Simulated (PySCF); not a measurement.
C$_{4}$H$_{5}$F$_{2}$NSi (SMILES N#C[C@H]([SiH3])/C(F)=C\F)

The calculation's input:

```
{"job": {"kind": "nmr", "xc": "PBE0", "basis": "pcSseg-1"}, "charge": 0, "multiplicity": 1}
N     -1.401952    -2.341493    -1.176020
C     -0.848290    -1.545036    -0.570997
C     -0.185023    -0.524124     0.187755
Si    -1.521351     0.776167     0.740010
C      0.875768     0.130703    -0.621438
F      0.448010     0.725320    -1.754616
C      2.166784     0.222222    -0.334056
F      2.665049    -0.335054     0.781121
H      0.275369    -0.983972     1.065771
H     -0.778964     1.788759     1.489950
H     -2.467475     0.041590     1.574448
H     -2.138146     1.320021    -0.463558
H      2.905831     0.725384    -0.936099
```

Launched as:

```sh
OMP_NUM_THREADS=1 python probes_run.py task.json out
```

Geometry: GFN2-xTB.

Level of theory: PBE0/pcSseg-1, SCF density, gas phase, non-relativistic in PySCF.

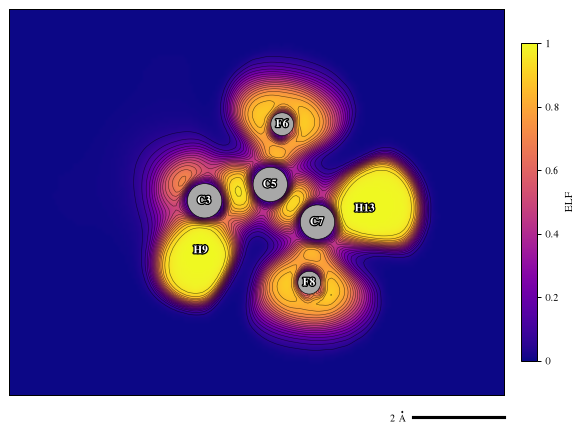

Figure 1. Electron localisation function on the plane of atoms C5, C7 and F8. Grey discs cover the atomic cores.

What does the map show?

The section cuts through C, F and H sites. C–C (1.33 Å): the ELF peaks at about 0.95 between the atoms; a short, multiple covalent bond. C–F (1.34 Å): the ELF peaks at about 0.85 between the atoms: a polar covalent bond. C–H (1.08 Å): the ELF climbs to about 1 towards the hydrogen, as it does in any bond to H; an ordinary covalent bond to hydrogen. C–C (1.49 Å): the ELF peaks at about 0.95 between the atoms, as expected for localised, covalent bonding. The ELF also peaks beside F8 and F6, away from the bonds: lone-pair regions.

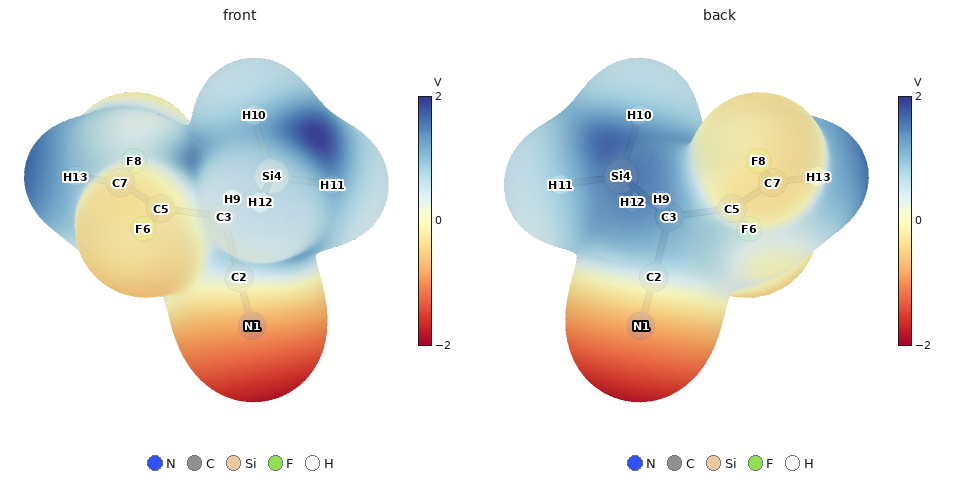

Figure 2. The molecular electrostatic potential painted on the density surface at 0.002 e/bohr³, seen from the front and from behind; red is negative and blue positive.

Where is the surface potential most negative and most positive?

The most negative region (about −1.8 V) lies over N1, the most positive (about +1.8 V) over Si4. N1 is a likely acceptor of a hydrogen bond.

Cost: the PBE0/pcSseg-1 NMR shielding run behind this (13 atoms in its input) needed 47 s (wall time) on one thread of Arm Neoverse N1, with a peak memory of 0.74 GiB. The host was shared with other jobs.
